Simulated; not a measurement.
# How the atoms sit in BeSe

BeSe, cubic, space group Pm3̄m (No. 221), a = 3.066 Å. This is the relaxed structure, by PBEsol.

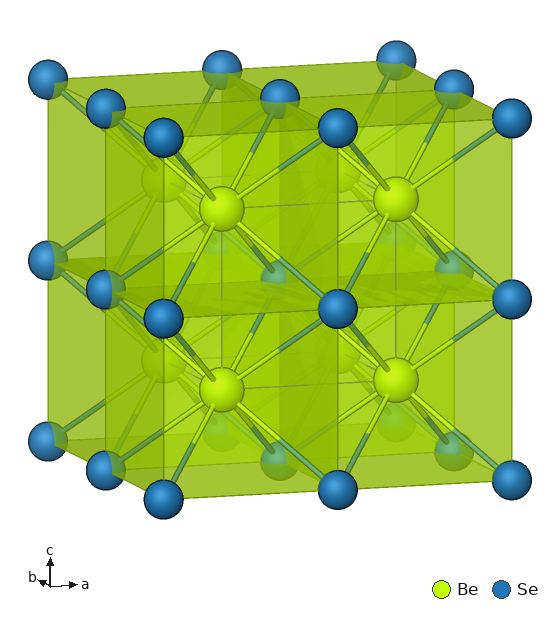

The Be atoms sit inside the shaded polyhedra. The frame is the conventional cell. Atoms beyond the cell are drawn where they complete the neighbours of those inside.

Each Be has eight Se neighbours, 2.65 Å away, at the corners of a regular cube. The BeSe₈ cubes share faces, edges and corners with one another. Each Se is bound to eight Be. The bonds link all atoms into one three-dimensional net.

With 1 formula unit in a cell of 28.8 Å³ the density is 5.07 g/cm³. This arrangement was built for the calculation; it isn't taken from a measured crystal.

The run (cell relaxation, PBEsol, BeSe, 2 atoms, k-mesh 16×16×16, cutoff 420 eV) took 3 s on 4 threads of Intel Xeon Platinum 8488C (Sapphire Rapids), shared host.
